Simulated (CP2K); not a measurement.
**CH6AlSi (SMILES [CH3][Al][SiH3]) at PM6**

Aim: the energy difference between two shapes of CH6AlSi at PM6, from 2 runs. 

The results are computed with CP2K 2026.2.

1 further run of the same task is left out (set aside as unsound or not needed).

**1. Starting point**

CH6AlSi has 9 atoms, charge 0, and is taken as a doublet. SMILES: `[CH3][Al][SiH3]`. The shape comes from GFN2-xTB, which is rough for such elements, and wasn't checked as a minimum.

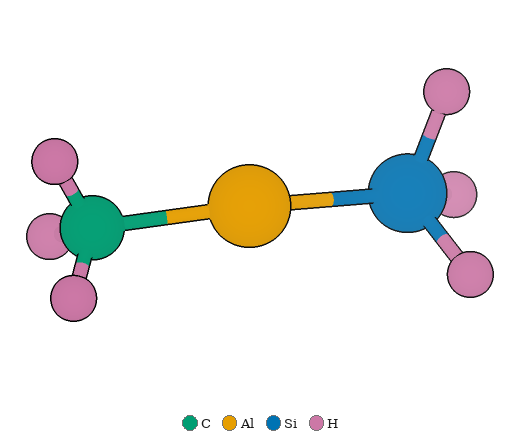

The structure, seen from a chosen angle (carbon teal, aluminium amber, silicon blue, hydrogen pink).

**2. The energy at PM6**

File qs.inp:

```
&GLOBAL
   PROJECT qs
   RUN_TYPE ENERGY
   PRINT_LEVEL MEDIUM
&END GLOBAL

&FORCE_EVAL
   METHOD Quickstep
   &DFT
      MULTIPLICITY 2
      UKS T
      # Quickstep
      &QS
         METHOD PM6
         EPS_DEFAULT 1.0E-10
         &SE
            &COULOMB
               CUTOFF [angstrom] 50
               RC_RANGE [angstrom] 0
            &END COULOMB
            &EXCHANGE
               CUTOFF [angstrom] 50
               RC_RANGE [angstrom] 0
            &END EXCHANGE
         &END SE
      &END QS
      &POISSON
         PERIODIC NONE
         POISSON_SOLVER ANALYTIC
      &END POISSON
      &SCF
         SCF_GUESS ATOMIC
         EPS_SCF 1.0E-06
         MAX_SCF 100
         ADDED_MOS 8
         &DIAGONALIZATION
            ALGORITHM STANDARD
         &END DIAGONALIZATION
         &MIXING
            METHOD DIRECT_P_MIXING
            ALPHA 0.4
         &END MIXING
      &END SCF
      &PRINT
         &MOMENTS
            PERIODIC F
            REFERENCE COM
            MAX_MOMENT 1
         &END MOMENTS
         &MO ON
            ENERGIES T
            OCCUPATION_NUMBERS T
            NDIGITS 6
            &EACH
               QS_SCF 0
            &END EACH
            ADD_LAST NUMERIC
         &END MO
         &HIRSHFELD OFF
         &END HIRSHFELD
      &END PRINT
   &END DFT
   # structure
   &SUBSYS
      &CELL
         ABC 19.9 21.4 20.7
         PERIODIC NONE
      &END CELL
      &COORD
         C     -0.910290     1.540230    -1.278540
         Al     0.259890     0.462400    -0.026600
         Si     0.732950    -1.607630     1.179510
         H     -1.769260     0.998490    -1.700010
         H     -0.334170     1.917220    -2.137580
         H     -1.323370     2.430970    -0.781080
         H      2.155590    -1.744900     0.732240
         H      0.329430    -3.005780     1.473830
         H      0.859220    -0.991000     2.538240
      &END COORD
      &TOPOLOGY
         &CENTER_COORDINATES
         &END CENTER_COORDINATES
      &END TOPOLOGY
   &END SUBSYS
&END FORCE_EVAL
```

Command:

```bash
OMP_NUM_THREADS=1 cp2k.psmp -i qs.inp -o qs.out
```

Standard output (excerpt; [...] marks lines left out):

```text
CP2K| version string:                                       CP2K version 2026.2
[...]
 GLOBAL| Method name                                                        CP2K
[...]
 GLOBAL| Run type                                                         ENERGY
[...]
                             - Atoms:                                          9
[...]
                             - Spherical basis functions:                     28
[...]
 Number of electrons:                                                          9
[...]
     1 P_Mix/Diag. 0.40E+00    0.0     0.41577937        -7.5885908171 -7.59E+00
[...]
    25 DIIS/Diag.  0.16E-06    0.0     0.00000067       -12.0806039929  6.39E-13
  *** SCF run converged in    25 steps ***
  Core-core repulsion energy [eV]:                            588.07822285857890
  Core Hamiltonian energy [eV]:                              -497.29416121867496
  Two-electron integral energy [eV]:                         -839.02802822021306
  Electronic energy [eV]:                                    -916.80817532878143
  Total energy [eV]:                                         -328.72995247020259
  Atomic reference energy [eV]:                               328.28749722576555
  Heat of formation [kcal/mol]:                               -10.20326113621733
[...]
 SE_DIPOLE| Moment [Debye]          0.81835234      -1.08417076       1.04922061
 SE_DIPOLE| Derivative [a.u.]       0.00000000       0.00000000       0.00000000
 ENERGY| Total FORCE_EVAL ( QS ) energy [hartree]            -12.080603992913009
[...]
```

Run time: 0.26 s. Hardware: 1 thread of Arm Neoverse V2, shared host.

**3. The distorted shape, same level**

File qs.inp:

```
&GLOBAL
 PROJECT_NAME qs
 RUN_TYPE ENERGY
 PRINT_LEVEL MEDIUM
&END

&FORCE_EVAL
 METHOD QUICKSTEP
 &DFT
  CHARGE 0
  MULTIPLICITY 2
  UKS T
  &QS
   METHOD PM6
   EPS_DEFAULT 1.0E-10
   &SE
    &COULOMB
     CUTOFF [angstrom] 50
     RC_RANGE [angstrom] 0
    &END
    &EXCHANGE
     CUTOFF [angstrom] 50
     RC_RANGE [angstrom] 0
    &END
   &END
  &END
  # no periodic images
  &POISSON
   PERIODIC NONE
   POISSON_SOLVER ANALYTIC
  &END
  &SCF
   SCF_GUESS ATOMIC
   EPS_SCF 1.0E-06
   MAX_SCF 100
   ADDED_MOS 8
   &DIAGONALIZATION
    ALGORITHM STANDARD
   &END
   &MIXING
    METHOD DIRECT_P_MIXING
    ALPHA 0.4
   &END
  &END
  &PRINT
   &MOMENTS
    PERIODIC F
    REFERENCE COM
    MAX_MOMENT 1
   &END
   &MO ON
    ENERGIES T
    OCCUPATION_NUMBERS T
    NDIGITS 6
    &EACH
     QS_SCF 0
    &END
    ADD_LAST NUMERIC
   &END
   &HIRSHFELD OFF
   &END
  &END
 &END
 &SUBSYS
  # vacuum box
  &CELL
   ABC [angstrom] 20 21.5 20.7
   PERIODIC NONE
  &END
  &COORD
   C     -0.905428     1.550113    -1.303868
   Al     0.246438     0.485322    -0.007379
   Si     0.747182    -1.590688     1.185717
   H     -1.795449     0.998302    -1.683210
   H     -0.339985     1.880105    -2.155747
   H     -1.341555     2.472938    -0.798919
   H      2.163511    -1.769520     0.741919
   H      0.328977    -3.003682     1.482837
   H      0.842923    -0.969312     2.536023
  &END
  &TOPOLOGY
   &CENTER_COORDINATES
   &END
  &END
 &END
&END
```

Command:

```bash
OMP_NUM_THREADS=1 cp2k.psmp -i qs.inp -o qs.out
```

Standard output (excerpt; [...] marks lines left out):

```text
CP2K| version string:                                       CP2K version 2026.2
[...]
 GLOBAL| Method name                                                        CP2K
[...]
 GLOBAL| Run type                                                         ENERGY
[...]
                             - Atoms:                                          9
[...]
                             - Spherical basis functions:                     28
[...]
 Number of electrons:                                                          9
[...]
     1 P_Mix/Diag. 0.40E+00    0.0     0.41682552        -7.6088585541 -7.61E+00
[...]
    25 DIIS/Diag.  0.13E-06    0.0     0.00000097       -12.0781833391  7.71E-13
  *** SCF run converged in    25 steps ***
  Core-core repulsion energy [eV]:                            585.87589822555185
  Core Hamiltonian energy [eV]:                              -496.62768128587828
  Two-electron integral energy [eV]:                         -835.82460013951936
  Electronic energy [eV]:                                    -914.53998135563802
  Total energy [eV]:                                         -328.66408313008611
  Atomic reference energy [eV]:                               328.28749722576555
  Heat of formation [kcal/mol]:                                -8.68427794745701
[...]
 SE_DIPOLE| Moment [Debye]          0.86463742      -1.04505478       0.92821916
 SE_DIPOLE| Derivative [a.u.]       0.00000000       0.00000000       0.00000000
 ENERGY| Total FORCE_EVAL ( QS ) energy [hartree]            -12.078183339099013
[...]
```

It took 0.26 s on 1 thread of Arm Neoverse V2, shared host.

**4. What came out**

At PM6:

| quantity | value |
| --- | --- |
| first shape: total energy | -12.08060 Eh |
| first shape: dipole moment | 1.72 D |
| first shape: HOMO energy (highest over α and β) | -6.84 eV |
| first shape: LUMO energy (lowest over α and β) | -0.73 eV |
| first shape: heat of formation | -10.2 kcal/mol |
| distorted shape: total energy | -12.07818 Eh |
| distorted shape: dipole moment | 1.64 D |
| distorted shape: HOMO energy (highest over α and β) | -6.84 eV |
| distorted shape: LUMO energy (lowest over α and β) | -0.72 eV |
| distorted shape: heat of formation | -8.7 kcal/mol |
| energy change with the atoms displaced | 0.066 eV |

**Reading.** With the atoms displaced the energy rises by 0.07 eV (6.4 kJ/mol). The first shape isn't relaxed at this level, so the change isn't measured from a minimum.
